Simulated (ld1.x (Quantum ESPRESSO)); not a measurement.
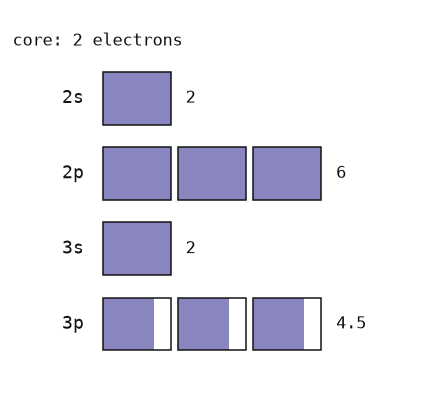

The valence shells of the reference configuration: a box for each of the 2l + 1 orbitals, shaded by the share of the shell that is filled, with the electron count at the right.

Cl: pseudopotential generation (part 1 of 2)

- system: chlorine (Cl, Z = 17), core [He], reference valence 2s2 2p6 3s2 3p4.5 (an ion of charge +0.5), valence charge 15.
- method: TM potential, PBE, fully relativistic, made with ld1.x (Quantum ESPRESSO) 7.5

## Key numbers

- outcome: generated; the pseudo-atom misses its reference levels by up to 0.79 eV (3s, which has no pseudo-wave of its own)
- reference test: the pseudo-atom misses its own reference levels by up to 0.79 eV
- cutoffs needed: over 300 Ry and over 300 Ry (the cutoffs, on a coarse ladder, from which the occupation-weighted sum of valence levels, in a spherical-Bessel basis at the reference potential, stays within 10 and 1 mRy of its value at 400 Ry); ghost states and empty shells don't enter this sum
- ghost test: no ghost state below the valence levels in the p1/2, p3/2, d3/2, d5/2, s, f channels (spherical-Bessel basis up to 400 Ry, 20 bohr box)
- largest excitation error: -936 meV (all-electron minus pseudo) for 2s2 2p6 3s1 3p6, out of 7 test configurations
- range over which the phases arctan(r u′/u) at the test radius agree within 0.05 rad (a looser test near the poles than one of phase shifts): s: up to about 2.0 Ry; p1/2: over the whole range computed; p3/2: over the whole range computed; d3/2: over the whole range computed; d5/2: over the whole range computed
- hardware: 1 CPU thread, shared host
- wall time: 1.2 s

## Remarks

An excitation error of 936 meV in its own tests makes this a poorly transferable potential.

## Input file
```
 &input
   title='Cl', zed=17., rel=2, dft='PBE', iswitch=3,
   config='[Ne] 3s2 3p4.5 3d-2', rel_dist='average',
   nld=5, rlderiv=0.80, eminld=-21.0, emaxld=5.0, deld=0.1
 /
 &inputp
   pseudotype=2, tm=.true., lloc=0,
   nlcc=.false.,
   file_pseudopw='Cl.UPF', file_wfcaegen='ae.wfc', file_wfcncgen='nc.wfc', file_beta='beta', file_chi='chi'
 /
3
2P  2  1   6.00   0.00  0.70  0.70  0.0
3D  3  2  -2.00   0.15  0.55  0.55  0.0
2S  1  0   2.00   0.00  0.60  0.60  0.0
 &test
   configts(1)='2s2 2p6 3s2 3p4.5'
 /
```

## Input of the test run
```
 &input
   title='Cl', zed=17., rel=2, dft='PBE', iswitch=2,
   config='[Ne] 3s2 3p4.5 3d-2', rel_dist='average'
 /
 &test
   file_pseudo='Cl.UPF', nconf=8,
   configts(1)='2s2 2p6 3s2 3p4.5',
   configts(2)='2s2 2p6 3s2 3p5',
   configts(3)='2s2 2p6 3s2 3p4',
   configts(4)='2s2 2p6 3s2 3p3',
   configts(5)='2s2 2p6 3s1 3p6',
   configts(6)='2s2 2p6 3s2 3p2',
   configts(7)='2s2 2p6 3s2 3p1',
   configts(8)='2s2 2p6 3s2 3p5.3'
 /
```

Launched with:
```bash
ld1.x < Cl.in > Cl.out
```

## Log
```
     Program LD1 v.7.5
     --------------------------- All-electron run ----------------------------

     Cl
     dirac relativistic calculation

     atomic number is 17.00
     dft =PBE   lsd =0 sic =0 latt =0  beta=0.20 tr2=1.0E-14
     Exchange-correlation= PBE
                           (   1   4   3   4   0   0   0)
     mesh =1157 r(mesh) = 101.16842 a.u. xmin = -7.00 dx = 0.01250
     1 Ry =  13.60569312 eV, c = 137.03599908

     n l j   nl                  e(Ry)          e(Ha)          e(eV)
     Spin orbit split results
     1 0 0.5 1S 1( 2.00)      -202.6527      -101.3264     -2757.2311
     2 0 0.5 2S 1( 2.00)       -19.0195        -9.5097      -258.7732
     2 1 0.5 2P 1( 2.00)       -14.6151        -7.3075      -198.8483
     2 1 1.5 2P 1( 4.00)       -14.4903        -7.2452      -197.1507
     3 0 0.5 3S 1( 2.00)        -1.9248        -0.9624       -26.1889
     3 1 0.5 3P 1( 1.50)        -1.0214        -0.5107       -13.8974
     3 1 1.5 3P 1( 3.00)        -1.0117        -0.5058       -13.7643
     Averaged results
     1 0     1S 1( 2.00)      -202.6527      -101.3264     -2757.2311
     2 0     2S 1( 2.00)       -19.0195        -9.5097      -258.7732
     2 1     2P 1( 6.00)       -14.5319        -7.2659      -197.7165
     3 0     3S 1( 2.00)        -1.9248        -0.9624       -26.1889
     3 1     3P 1( 4.50)        -1.0149        -0.5075       -13.8087

     final scf error:  5.5E-15 reached in  24 iterations

     Etot =    -922.461101 Ry,    -461.230551 Ha,  -12550.722663 eV

     Ekin =     927.291251 Ry,     463.645626 Ha,   12616.440197 eV
     Encl =   -2193.775816 Ry,   -1096.887908 Ha,  -29847.840531 eV
     Eh   =     399.838125 Ry,     199.919063 Ha,    5440.074834 eV
     Exc  =     -55.814662 Ry,     -27.907331 Ha,    -759.397164 eV

     normalization and overlap integrals

     s(1S/1S) =  1.000000  <r> =   0.0910  <r2> =    0.0111  r(max) =   0.0596
     s(2S/2S) =  1.000000  <r> =   0.4440  <r2> =    0.2343  r(max) =   0.3603
     s(2P/2P) =  1.000000  <r> =   0.4052  <r2> =    0.2048  r(max) =   0.2987
     s(2P/2P) =  1.000000  <r> =   0.4076  <r2> =    0.2070  r(max) =   0.3025
     s(3S/3S) =  1.000000  <r> =   1.5130  <r2> =    2.6551  r(max) =   1.2735
     s(3P/3P) =  1.000000  <r> =   1.7634  <r2> =    3.7064  r(max) =   1.4075
     s(3P/3P) =  1.000000  <r> =   1.7720  <r2> =    3.7428  r(max) =   1.4075

     ------------------------ End of All-electron run ------------------------

     --------------------- Generating NC pseudopotential ---------------------

      Generating local pot.: lloc=0, matching radius rcloc =   0.6000

     Fully relativistic calculation: |psi|^2

     Wfc 2P LC norm =  0.99944798 SC norm =  0.00055008 missing  0.00000194

     Wfc 2P LC norm =  0.99945188 SC norm =  0.00053763 missing  0.00001048

      Wfc   2P  rcut= 0.699  Using Troullier-Martins method

      Wfc   2P  rcut= 0.699  Using Troullier-Martins method

      Wfc   3D  rcut= 0.544  Using Troullier-Martins method

      Wfc   3D  rcut= 0.544  Using Troullier-Martins method

     ------------------- End of pseudopotential generation -------------------

     --------------------------- All-electron run ----------------------------

     Cl
     dirac relativistic calculation

     atomic number is 17.00
     dft =PBE   lsd =0 sic =0 latt =0  beta=0.20 tr2=1.0E-14
     Exchange-correlation= PBE
                           (   1   4   3   4   0   0   0)
     mesh =1157 r(mesh) = 101.16842 a.u. xmin = -7.00 dx = 0.01250
     1 Ry =  13.60569312 eV, c = 137.03599908

     n l j   nl                  e(Ry)          e(Ha)          e(eV)
     Spin orbit split results
     1 0 0.5 1S 1( 2.00)      -202.6527      -101.3264     -2757.2311
     2 0 0.5 2S 1( 2.00)       -19.0195        -9.5097      -258.7732
     2 1 0.5 2P 1( 2.00)       -14.6151        -7.3075      -198.8483
     2 1 1.5 2P 1( 4.00)       -14.4903        -7.2452      -197.1507
     3 0 0.5 3S 1( 2.00)        -1.9248        -0.9624       -26.1889
     3 1 0.5 3P 1( 1.50)        -1.0214        -0.5107       -13.8974
     3 1 1.5 3P 1( 3.00)        -1.0117        -0.5058       -13.7643
     Averaged results
     1 0     1S 1( 2.00)      -202.6527      -101.3264     -2757.2311
     2 0     2S 1( 2.00)       -19.0195        -9.5097      -258.7732
     2 1     2P 1( 6.00)       -14.5319        -7.2659      -197.7165
     3 0     3S 1( 2.00)        -1.9248        -0.9624       -26.1889
     3 1     3P 1( 4.50)        -1.0149        -0.5075       -13.8087

     final scf error:  5.5E-15 reached in  24 iterations

     Etot =    -922.461101 Ry,    -461.230551 Ha,  -12550.722663 eV

     Ekin =     927.291251 Ry,     463.645626 Ha,   12616.440197 eV
     Encl =   -2193.775816 Ry,   -1096.887908 Ha,  -29847.840531 eV
     Eh   =     399.838125 Ry,     199.919063 Ha,    5440.074834 eV
     Exc  =     -55.814662 Ry,     -27.907331 Ha,    -759.397164 eV

     normalization and overlap integrals

     s(1S/1S) =  1.000000  <r> =   0.0910  <r2> =    0.0111  r(max) =   0.0596
     s(2S/2S) =  1.000000  <r> =   0.4440  <r2> =    0.2343  r(max) =   0.3603
     s(2P/2P) =  1.000000  <r> =   0.4052  <r2> =    0.2048  r(max) =   0.2987
     s(2P/2P) =  1.000000  <r> =   0.4076  <r2> =    0.2070  r(max) =   0.3025
     s(3S/3S) =  1.000000  <r> =   1.5130  <r2> =    2.6551  r(max) =   1.2735
     s(3P/3P) =  1.000000  <r> =   1.7634  <r2> =    3.7064  r(max) =   1.4075
     s(3P/3P) =  1.000000  <r> =   1.7720  <r2> =    3.7428  r(max) =   1.4075

     ------------------------ End of All-electron run ------------------------

     Computing logarithmic derivative in   0.79697
     Computing logarithmic derivative in   0.79697
     Computing the partial wave expansion
       no projector for channel:   0
     R is outside the sphere for l=    1 j= 0.50
     R is outside the sphere for l=    1 j= 1.50
     R is outside the sphere for l=    2 j= 1.50
     R is outside the sphere for l=    2 j= 2.50

     ---------------------- Testing the pseudopotential ----------------------

     Cl
     dirac relativistic calculation

     atomic number is 17.00   valence charge is 15.00
     dft =PBE   lsd =0 sic =0 latt =0  beta=0.20 tr2=1.0E-14
     mesh =1157 r(mesh) = 101.16842 xmin = -7.00 dx = 0.01250

     n l  j  nl             e AE (Ry)       e PS (Ry)    De AE-PS (Ry)
     1 0 0.5 2S   1( 2.00)      -19.01948      -19.01970        0.00022
     2 1 0.5 2P   1( 2.00)      -14.61508      -14.61509        0.00001
     2 1 1.5 2P   1( 4.00)      -14.49031      -14.49042        0.00011
     2 0 0.5 3S   1( 2.00)       -1.92485       -1.98322        0.05837  !
     3 1 0.5 3P   1( 1.50)       -1.02144       -1.01320       -0.00824  !
     3 1 1.5 3P   1( 3.00)       -1.01166       -1.00425       -0.00741  !

     eps = 3.8E-15  iter = 26

     Etot =    -922.461101 Ry,    -461.230551 Ha,  -12550.722663 eV
     Etotps =  -359.691724 Ry,    -179.845862 Ha,   -4893.855221 eV

     Ekin =     253.857029 Ry,     126.928514 Ha,    3453.900833 eV
     Encl =    -699.220283 Ry,    -349.610141 Ha,   -9513.376589 eV
     Ehrt =     235.623280 Ry,     117.811640 Ha,    3205.818045 eV
     Ecxc =     -32.334454 Ry,     -16.167227 Ha,    -439.932655 eV
     Epseu=    -117.617297 Ry,     -58.808649 Ha,   -1600.264854 eV

     ---------------------- End of pseudopotential test ----------------------
```

## Output of the test run (extracts)
```
     ---------------------- Testing the pseudopotential ----------------------

     Cl
     dirac relativistic calculation

     atomic number is 17.00   valence charge is 15.00
     dft =PBE   lsd =0 sic =0 latt =0  beta=0.20 tr2=1.0E-14
     mesh =1157 r(mesh) = 101.16842 xmin = -7.00 dx = 0.01250

     n l  j  nl             e AE (Ry)       e PS (Ry)    De AE-PS (Ry)
     1 0 0.5 2S   1( 2.00)      -19.01948      -19.01970        0.00022
     2 1 0.5 2P   1( 2.00)      -14.61508      -14.61509        0.00001
     2 1 1.5 2P   1( 4.00)      -14.49031      -14.49042        0.00011
     2 0 0.5 3S   1( 2.00)       -1.92485       -1.98322        0.05837  !
     3 1 0.5 3P   1( 1.50)       -1.02144       -1.01320       -0.00824  !
     3 1 1.5 3P   1( 3.00)       -1.01166       -1.00425       -0.00741  !

     eps = 3.4E-15  iter = 26

     Etot =    -922.461101 Ry,    -461.230551 Ha,  -12550.722663 eV
     Etotps =  -359.691724 Ry,    -179.845862 Ha,   -4893.855221 eV

     Ekin =     253.857029 Ry,     126.928514 Ha,    3453.900833 eV
     Encl =    -699.220283 Ry,    -349.610141 Ha,   -9513.376589 eV
     Ehrt =     235.623280 Ry,     117.811640 Ha,    3205.818045 eV
     Ecxc =     -32.334454 Ry,     -16.167227 Ha,    -439.932655 eV
     Epseu=    -117.617297 Ry,     -58.808649 Ha,   -1600.264854 eV

     ---------------------- End of pseudopotential test ----------------------

     ---------------------- Testing the pseudopotential ----------------------

     Cl
     dirac relativistic calculation

     atomic number is 17.00   valence charge is 15.00
     dft =PBE   lsd =0 sic =0 latt =0  beta=0.20 tr2=1.0E-14
     mesh =1157 r(mesh) = 101.16842 xmin = -7.00 dx = 0.01250

     n l  j  nl             e AE (Ry)       e PS (Ry)    De AE-PS (Ry)
     1 0 0.5 2S   1( 2.00)      -18.57045      -18.57339        0.00294
     2 1 0.5 2P   1( 2.00)      -14.16513      -14.16860        0.00347
     2 1 1.5 2P   1( 4.00)      -14.04041      -14.04395        0.00354
     2 0 0.5 3S   1( 2.00)       -1.52073       -1.57828        0.05755  !
     3 1 0.5 3P   1( 1.67)       -0.63777       -0.63114       -0.00662  !
     3 1 1.5 3P   1( 3.33)       -0.62867       -0.62282       -0.00585  !

     eps = 7.2E-15  iter = 27

     Etot =    -922.871432 Ry,    -461.435716 Ha,  -12556.305500 eV
     Etotps =  -360.098608 Ry,    -180.049304 Ha,   -4899.391151 eV
     dEtot_ae =      -0.410331 Ry
     dEtot_ps =      -0.406883 Ry,   Delta E=      -0.003448 Ry

     Ekin =     254.396106 Ry,     127.198053 Ha,    3461.235344 eV
     Encl =    -705.937981 Ry,    -352.968990 Ha,   -9604.775530 eV
     Ehrt =     241.920968 Ry,     120.960484 Ha,    3291.502444 eV
     Ecxc =     -32.677830 Ry,     -16.338915 Ha,    -444.604534 eV
     Epseu=    -117.799870 Ry,     -58.899935 Ha,   -1602.748875 eV

     ---------------------- End of pseudopotential test ----------------------

     ---------------------- Testing the pseudopotential ----------------------

     Cl
     dirac relativistic calculation

     atomic number is 17.00   valence charge is 15.00
     dft =PBE   lsd =0 sic =0 latt =0  beta=0.20 tr2=1.0E-14
     mesh =1157 r(mesh) = 101.16842 xmin = -7.00 dx = 0.01250

     n l  j  nl             e AE (Ry)       e PS (Ry)    De AE-PS (Ry)
     1 0 0.5 2S   1( 2.00)      -19.51317      -19.51041       -0.00276
     2 1 0.5 2P   1( 2.00)      -15.11016      -15.10614       -0.00402
     2 1 1.5 2P   1( 4.00)      -14.98531      -14.98142       -0.00389
     2 0 0.5 3S   1( 2.00)       -2.35872       -2.41837        0.05966  !
     3 1 0.5 3P   1( 1.33)       -1.43467       -1.42478       -0.00989  !
     3 1 1.5 3P   1( 2.67)       -1.42418       -1.41519       -0.00900  !

     eps = 3.3E-15  iter = 24

     Etot =    -921.851595 Ry,    -460.925798 Ha,  -12542.429907 eV
     Etotps =  -359.086459 Ry,    -179.543229 Ha,   -4885.620164 eV
     dEtot_ae =       0.609506 Ry
     dEtot_ps =       0.605266 Ry,   Delta E=       0.004241 Ry

     Ekin =     253.097147 Ry,     126.548574 Ha,    3443.562115 eV
     Encl =    -691.823010 Ry,    -345.911505 Ha,   -9412.731566 eV
     Ehrt =     228.963358 Ry,     114.481679 Ha,    3115.205181 eV
     Ecxc =     -31.955278 Ry,     -15.977639 Ha,    -434.773704 eV
     Epseu=    -117.368676 Ry,     -58.684338 Ha,   -1596.882190 eV

     ---------------------- End of pseudopotential test ----------------------

     ---------------------- Testing the pseudopotential ----------------------

     Cl
     dirac relativistic calculation

     atomic number is 17.00   valence charge is 15.00
     dft =PBE   lsd =0 sic =0 latt =0  beta=0.20 tr2=1.0E-14
     mesh =1157 r(mesh) = 101.16842 xmin = -7.00 dx = 0.01250

     n l  j  nl             e AE (Ry)       e PS (Ry)    De AE-PS (Ry)
     1 0 0.5 2S   1( 2.00)      -20.62015      -20.61025       -0.00990  !
     2 1 0.5 2P   1( 2.00)      -16.22151      -16.20720       -0.01431  !
     2 1 1.5 2P   1( 4.00)      -16.09642      -16.08233       -0.01408  !
     2 0 0.5 3S   1( 2.00)       -3.30111       -3.36432        0.06321  !
     3 1 0.5 3P   1( 1.00)       -2.33662       -2.32293       -0.01368  !
     3 1 1.5 3P   1( 2.00)       -2.32465       -2.31200       -0.01265  !

     eps = 2.9E-15  iter = 24

     Etot =    -919.981247 Ry,    -459.990623 Ha,  -12516.982521 eV
     Etotps =  -357.227181 Ry,    -178.613590 Ha,   -4860.323398 eV
     dEtot_ae =       2.479855 Ry
     dEtot_ps =       2.464544 Ry,   Delta E=       0.015311 Ry

     Ekin =     250.877642 Ry,     125.438821 Ha,    3413.364206 eV
     Encl =    -675.206769 Ry,    -337.603384 Ha,   -9186.656091 eV
     Ehrt =     214.875439 Ry,     107.437720 Ha,    2923.529285 eV
     Ecxc =     -31.111593 Ry,     -15.555797 Ha,    -423.294788 eV
     Epseu=    -116.661900 Ry,     -58.330950 Ha,   -1587.266011 eV
```

(Continued in part 2.)
